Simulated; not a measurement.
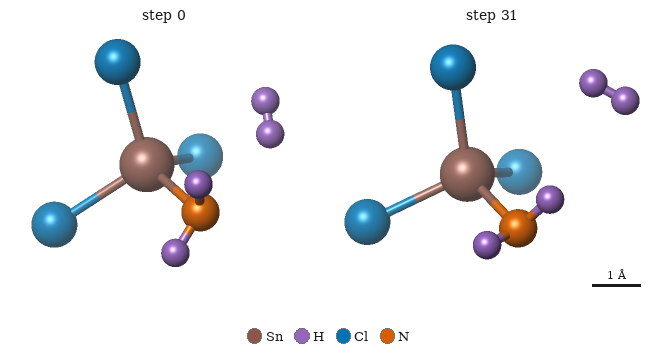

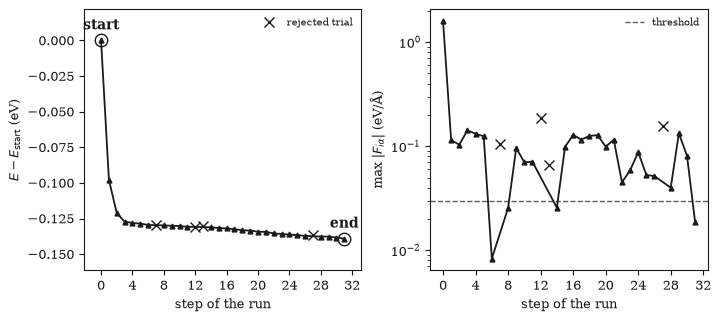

First and last geometry of a relaxation of SnNH4Cl3, with the history of the run. A ball-and-stick model, seen from a free direction.

The run was meant to prepare an end point of a later path (reaction) calculation, from a guessed geometry; whether the relaxed structure still is that end point isn't judged here.

Level of theory: RKS PBE/def2-SVP. (no spin polarisation; force threshold 0.03 eV/Å; at most 50 steps)

Question: What do the curves and the structures tell?

Answer: It converged. Over 27 accepted moves (31 points after the start) the energy falls by 0.139 eV. Largest force component: 1.6 eV/Å at the start, 0.019 eV/Å at the end. The line search rejected the trial steps at points 7, 12, 13, 27 of the run, counted from 0. The forces were under the threshold at step 6 (counted from 0), but the run went on from there. An H atom moves most after the best rigid fit: 0.98 Å. By element the largest moves are H 0.98 Å, N 0.46 Å, Cl 0.40 Å, Sn 0.28 Å. Among the contacts that change: H–H 0.721 → 0.770 Å, N–Sn 2.089 → 2.049 Å, Cl–Sn 2.360 → 2.371 Å, Cl–Sn 2.364 → 2.353 Å. Bond angles that change, for instance: Sn–N–H 105.9° → 108.8°, Cl–Sn–Cl 106.4° → 109.2°, Cl–Sn–N 112.3° → 109.8°. Among other motions, groups turn about N–Sn by about 40°. Cost: 96 s on 2 threads of Arm Neoverse V1, with other jobs on the host, peak memory 0.17 GiB.

Limits of the set-up: the start holds two separate molecules, 2.3 Å apart at their closest, whose relative position is a soft coordinate and is computed without a dispersion correction.
